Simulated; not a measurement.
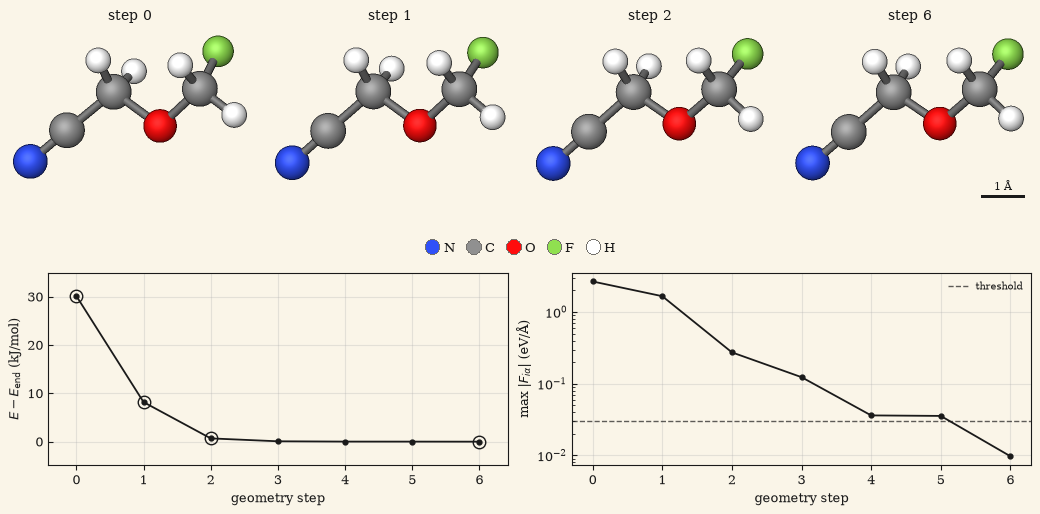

Frames of a relaxation of C3H4FNO (coarse preliminary run), marked on the history of the run. Style: ball-and-stick. Shown at a tilt.

The start comes from a force field.

Computed with RKS PBE-D4/def2-SVP.

The input:
```yaml
crystal:
  periodic: [false, false, false]
  atoms:
    - {symbol: N, position_ang: [-2.023000, -1.715200, 1.938800]}
    - {symbol: C, position_ang: [-1.495300, -1.016400, 1.163200]}
    - {symbol: C, position_ang: [-0.816500, -0.155900, 0.184400]}
    - {symbol: O, position_ang: [0.687500, -0.448400, 0.187700]}
    - {symbol: C, position_ang: [1.339300, 0.477900, -0.596100]}
    - {symbol: F, position_ang: [0.753600, 0.584400, -1.800500]}
    - {symbol: H, position_ang: [-0.906500, 0.896200, 0.474100]}
    - {symbol: H, position_ang: [-1.156100, -0.304800, -0.810700]}
    - {symbol: H, position_ang: [2.371500, 0.159400, -0.658500]}
    - {symbol: H, position_ang: [1.328700, 1.471700, -0.079500]}
basis:
  gaussian: {orbitals: def2-SVP}
hamiltonian: {xc: pbe, dispersion: d4}
relax: {f_tol: 0.03, max_steps: 200}
```

Run as
```bash
dft run in.yaml --threads 4 --pin off --events-out ev --progress --plain --max-ram 10444MiB
```

**What happens along the run?**

The energy falls by 30.1 kJ/mol in 6 geometry steps. The largest force component goes from 2.7 to 0.0097 eV/Å. The largest move after the best rigid fit is that of F6, 0.24 Å. By element the largest moves are F 0.24 Å, H 0.18 Å, O 0.12 Å, N 0.06 Å, C 0.06 Å. Among the contacts that change: C3–O4 1.532 → 1.421 Å, C3–H8 1.062 → 1.114 Å, C5–F6 1.343 → 1.384 Å, C5–H9 1.082 → 1.110 Å. Among the angles between lasting bonds that change: O4–C3–H7 105.3° → 111.2°, O4–C3–H8 106.8° → 111.3°, C2–C3–H8 113.2° → 109.0°. From step 0 to 1: F6 moves most (0.12 Å), energy −22.0 kJ/mol. From step 1 to 2: F6 moves most (0.11 Å), energy −7.51 kJ/mol. From step 2 to 6: N1 moves most (0.02 Å), energy −0.68 kJ/mol.

Cost: the run behind this (10 atoms in its input) took 7 s of wall time on 4 threads of Arm Neoverse V2. The host was shared with other jobs. The program was a development build.
